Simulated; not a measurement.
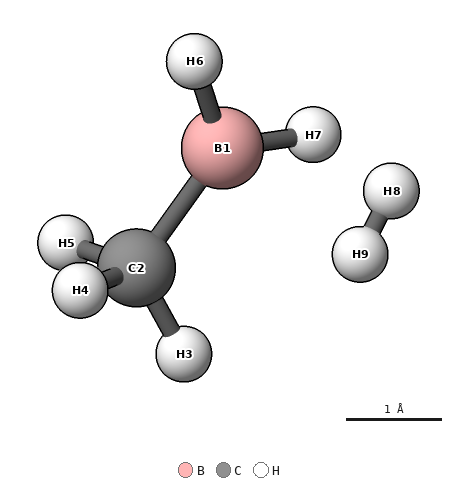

**Figure 1.** The input geometry (ball-and-stick view, seen at a tilt; atoms are numbered from 1 in the order of the input).

# CH7B: nudged elastic band

System: CH7B.
Method: RKS PBE-D4/def2-mTZVP.

One setting was made poor on purpose. It belongs to a series of runs on one base structure; here: band between the two ends. Figures and captions count atoms from 1; the log counts them from 0 in places.

**Input**
```yaml
crystal:
  periodic: [false, false, false]
  atoms:
    - { symbol: B, position_ang: [0.020798, 0.143621, 0.40233] }
    - { symbol: C, position_ang: [0.045168, 0.353106, 1.944547] }
    - { symbol: H, position_ang: [-0.894905, 0.123684, 2.466852] }
    - { symbol: H, position_ang: [0.889484, -0.114787, 2.471187] }
    - { symbol: H, position_ang: [0.191289, 1.448786, 2.071544] }
    - { symbol: H, position_ang: [1.040793, -0.021522, -0.21574] }
    - { symbol: H, position_ang: [-1.004375, 0.251694, -0.220027] }
    - { symbol: H, position_ang: [-0.325538, -2.326239, -0.056594] }
    - { symbol: H, position_ang: [-0.313012, -2.430343, 0.688803] }
basis:
  gaussian: { orbitals: def2-mTZVP }
hamiltonian:
  xc: pbe
  dispersion: d4
neb:
  order_check: false
  images: 1
  f_tol: 0.03
  max_iterations: 60
  climbing: true
  final_atoms:
    - { symbol: B, position_ang: [-0.09423896, -0.57194323, -0.37183028] }
    - { symbol: C, position_ang: [0.00764793, -0.03465705, 2.24439421] }
    - { symbol: H, position_ang: [-0.95261003, 0.00889888, 2.76982876] }
    - { symbol: H, position_ang: [0.8164432, -0.31968056, 2.92772037] }
    - { symbol: H, position_ang: [0.23004505, 0.93315218, 1.78505335] }
    - { symbol: H, position_ang: [0.99637863, -0.09650098, -0.51808487] }
    - { symbol: H, position_ang: [-1.0691058, 0.1219545, -0.44405037] }
    - { symbol: H, position_ang: [-0.21884952, -1.76662497, -0.32597764] }
    - { symbol: H, position_ang: [-0.06600851, -0.84659877, 1.48584848] }
  initial_path:
    images:
      - { positions_ang: [[0.020798, 0.143621, 0.40233], [0.045168, 0.353106, 1.944547], [-0.894905, 0.123684, 2.466852], [0.889484, -0.114787, 2.471187], [0.191289, 1.448786, 2.071544], [1.040793, -0.021522, -0.21574], [-1.004375, 0.251694, -0.220027], [-0.325538, -2.326239, -0.056594], [-0.313012, -2.430343, 0.688803]] }
      - { positions_ang: [[-0.00630423, -0.03922058, -0.01000017], [0.00452454, 0.03256456, 1.93864798], [-0.99255855, -0.26401331, 2.32587134], [0.7751882, -0.66347162, 2.33076326], [0.23711638, 1.06609613, 2.2700388], [1.02087466, -0.05985947, -0.61036074], [-1.04009145, -0.06238904, -0.59881463], [-0.19248479, -1.42230931, 0.51211118], [-0.15656276, -1.15939736, 1.39464497]] }
      - { positions_ang: [[-0.09423896, -0.57194323, -0.37183028], [0.00764793, -0.03465705, 2.24439421], [-0.95261003, 0.00889888, 2.76982876], [0.8164432, -0.31968056, 2.92772037], [0.23004505, 0.93315218, 1.78505335], [0.99637863, -0.09650098, -0.51808487], [-1.0691058, 0.1219545, -0.44405037], [-0.21884952, -1.76662497, -0.32597764], [-0.06600851, -0.84659877, 1.48584848]] }
```

Launched with:
```bash
dft run input.yaml --threads 1 --pin off --max-ram 2048MiB --backend cpu --events-out ev --progress --plain --runs-dir out
```

**Log**
```
Engine: dft, aarch64-unknown-linux-gnu
Functional definition: PBE
  parameter kappa = 0.804
  parameter beta = 0.06672455060314922
  exchange = pbe_x(kappa = kappa, mu = beta*pi^2/3)
  correlation = pbe_c(beta = beta)
666 factors; their error is unknown
mean field evaluation 1: about -1815.1277 eV, gradient 5.8e1 eV
mean field evaluation 2: about -1806.1753 eV, gradient 7.6e1 eV
mean field evaluation 4: about -1823.2826 eV, gradient 1.1e0 eV
mean field evaluation 8: about -1823.2392 eV, gradient 8.7e-2 eV
mean field -1823.23919236 eV, -67.0028044834 hartree, gradient 3.0e-5 eV, S^2 0.000000; 0 other end points of the search recorded, 0 dependent functions left out
the calculation of the forces begins
reference -1823.23923466 eV, -67.0028060380 hartree; 9, 9 occupied and 50, 50 virtual orbitals, 666 factors
666 factors; their error is unknown
mean field evaluation 16: about -1815.7363 eV, gradient 5.7e1 eV
mean field -1823.40658227 eV, -67.0089559491 hartree, gradient 3.2e-5 eV, S^2 0.000000; 0 other end points of the search recorded, 0 dependent functions left out
[... from here on the field's lines of each further geometry are left out, up to the last ...]
NEB iter   1: max|band force component| = 3.273e0 eV/Å  barrier→ = 2.7751 eV  barrier← = 2.9391 eV  Δτ_max = 0.1881 Å  (72 SCF iters)
NEB iter   2: max|band force component| = 2.066e0 eV/Å  barrier→ = 1.2844 eV  barrier← = 1.4483 eV  Δτ_max = 0.2000 Å  (32 SCF iters)
NEB iter   3: max|band force component| = 3.106e0 eV/Å  barrier→ = 0.7257 eV  barrier← = 0.8897 eV  Δτ_max = 0.0851 Å  (32 SCF iters)
NEB iter   4: max|band force component| = 1.122e0 eV/Å  barrier→ = 0.4173 eV  barrier← = 0.5813 eV  Δτ_max = 0.1693 Å  (27 SCF iters)
NEB iter   5: max|band force component| = 5.974e-1 eV/Å  barrier→ = 0.1675 eV  barrier← = 0.3314 eV  CI = image 1  Δτ_max = 0.1391 Å  (26 SCF iters)
NEB iter   6: max|band force component| = 1.514e0 eV/Å  barrier→ = 0.3948 eV  barrier← = 0.5588 eV  CI = image 1  Δτ_max = 0.0663 Å  (32 SCF iters)
NEB iter   7: max|band force component| = 1.344e0 eV/Å  barrier→ = 0.4335 eV  barrier← = 0.5974 eV  CI = image 1  Δτ_max = 0.1333 Å  (27 SCF iters)
NEB iter   8: max|band force component| = 8.961e-1 eV/Å  barrier→ = 0.4493 eV  barrier← = 0.6133 eV  CI = image 1  Δτ_max = 0.0626 Å  (25 SCF iters)
NEB iter   9: max|band force component| = 8.499e-1 eV/Å  barrier→ = 0.4345 eV  barrier← = 0.5985 eV  CI = image 1  Δτ_max = 0.0388 Å  (28 SCF iters)
NEB iter  10: max|band force component| = 6.329e-1 eV/Å  barrier→ = 0.4222 eV  barrier← = 0.5862 eV  CI = image 1  Δτ_max = 0.0306 Å  (27 SCF iters)
NEB iter  11: max|band force component| = 8.058e-2 eV/Å  barrier→ = 0.4134 eV  barrier← = 0.5774 eV  CI = image 1  Δτ_max = 0.0111 Å  (27 SCF iters)
NEB iter  12: max|band force component| = 3.361e-2 eV/Å  barrier→ = 0.4134 eV  barrier← = 0.5774 eV  CI = image 1  Δτ_max = 0.0047 Å  (28 SCF iters)
the calculation of the forces begins
reference -1822.82154011 eV, -66.9874560463 hartree; 9, 9 occupied and 50, 50 virtual orbitals, 666 factors
666 factors; their error is unknown
mean field -1822.82149988 eV, -66.9874545678 hartree, gradient 2.4e-5 eV, S^2 0.000000; 1 other end points of the search recorded, 0 dependent functions left out
the calculation of the forces begins
reference -1822.82154011 eV, -66.9874560463 hartree; 9, 9 occupied and 50, 50 virtual orbitals, 666 factors
NEB iter  13: max|band force component| = 1.470e-2 eV/Å  barrier→ = 0.4133 eV  barrier← = 0.5773 eV  CI = image 1  Δτ_max = 0.0000 Å  (72 SCF iters)
```

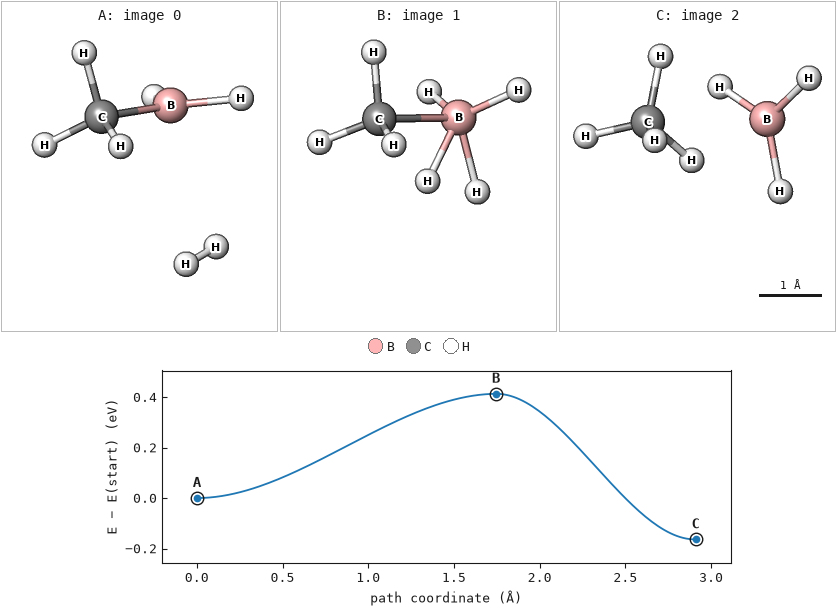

**Figure 2.** Images of the last band (counted from 0; ball-and-stick, seen at a tilt) above the energy along the path; the line is a cubic interpolation that uses the forces. The highest image is number 1, 0.413 eV above the start and 0.577 eV above the end (the climbing image); the end lies 0.164 eV below the start. The path is 2.91 Å long. The band converged in 13 iterations.

```
Total energy: -1822.91220308 eV, -66.9907878488 hartree
Atom 0 at    -0.041522    -0.328382     0.187044 Å, force     0.014384    -0.000371     0.005904 eV/Å
Atom 1 at    -0.009270    -0.003261     1.920443 Å, force     0.009747     0.003076     0.009464 eV/Å
Atom 2 at    -0.951704    -0.157874     2.461522 Å, force    -0.000621    -0.001671     0.001000 eV/Å
Atom 3 at     0.820752    -0.426302     2.502771 Å, force     0.001737     0.002641    -0.005735 eV/Å
Atom 4 at     0.161145     1.077243     1.851781 Å, force    -0.006823    -0.000360     0.000298 eV/Å
Atom 5 at     1.053467    -0.100871    -0.242869 Å, force     0.000560     0.001346    -0.002663 eV/Å
Atom 6 at    -1.051305     0.151508    -0.243110 Å, force    -0.002406    -0.001022    -0.002332 eV/Å
Atom 7 at    -0.192503    -1.586004     0.026730 Å, force    -0.000508    -0.003837    -0.000096 eV/Å
Atom 8 at    -0.139359    -1.198057     1.088591 Å, force    -0.016070     0.000198    -0.005840 eV/Å
Dipole moment:    -0.014998    -0.127433     0.372924 e Å
this run last wrote the band of iteration 13 to [file]
```

**The last band as extended XYZ (Å, eV, eV/Å)**
```
9
Properties=species:S:1:pos:R:3:forces:R:3 image=0 energy=-1823.32545
B     0.0208    0.1436    0.4023   -0.0024  -0.0016   0.0031
C     0.0452    0.3531    1.9445    0.0003   0.0044  -0.0025
H    -0.8949    0.1237    2.4669   -0.0001  -0.0017  -0.0006
H     0.8895   -0.1148    2.4712    0.0003  -0.0015  -0.0003
H     0.1913    1.4488    2.0715    0.0001   0.0000  -0.0002
H     1.0408   -0.0215   -0.2157    0.0023   0.0000   0.0003
H    -1.0044    0.2517   -0.2200   -0.0004   0.0005   0.0004
H    -0.3255   -2.3262   -0.0566   -0.0004  -0.0003   0.0004
H    -0.3130   -2.4303    0.6888    0.0003   0.0002  -0.0006
9
Properties=species:S:1:pos:R:3:forces:R:3 image=1 energy=-1822.91216
B    -0.0415   -0.3284    0.1870    0.0144  -0.0004   0.0059
C    -0.0093   -0.0033    1.9204    0.0097   0.0031   0.0095
H    -0.9517   -0.1579    2.4615   -0.0006  -0.0017   0.0010
H     0.8208   -0.4263    2.5028    0.0017   0.0026  -0.0057
H     0.1611    1.0772    1.8518   -0.0068  -0.0004   0.0003
H     1.0535   -0.1009   -0.2429    0.0006   0.0013  -0.0027
H    -1.0513    0.1515   -0.2431   -0.0024  -0.0010  -0.0023
H    -0.1925   -1.5860    0.0267   -0.0005  -0.0038  -0.0001
H    -0.1394   -1.1981    1.0886   -0.0161   0.0002  -0.0058
9
Properties=species:S:1:pos:R:3:forces:R:3 image=2 energy=-1823.48944
B    -0.0942   -0.5719   -0.3718    0.0000   0.0011   0.0157
C     0.0076   -0.0347    2.2444    0.0028   0.0016  -0.0092
H    -0.9526    0.0089    2.7698    0.0001   0.0011  -0.0041
H     0.8164   -0.3197    2.9277   -0.0001   0.0050  -0.0097
H     0.2300    0.9332    1.7851   -0.0042  -0.0107   0.0108
H     0.9964   -0.0965   -0.5181   -0.0024  -0.0048  -0.0038
H    -1.0691    0.1220   -0.4441    0.0038  -0.0030  -0.0046
H    -0.2188   -1.7666   -0.3260   -0.0002   0.0075  -0.0067
H    -0.0660   -0.8466    1.4858    0.0001   0.0022   0.0115
```

**Results in brief**

| quantity | value |
| --- | --- |
| outcome | converged |
| highest image above the start | 0.413 eV |
| highest image above the end | 0.577 eV |
| hardware | 1 thread of Arm Neoverse V1, 24 GiB of memory available, shared host |
| wall time | 20 s |
| peak memory | 0.1 GiB |

**Notes**

A deliberately poor setting: few images. Whether the highest image is a saddle point, and of what order, was not checked.
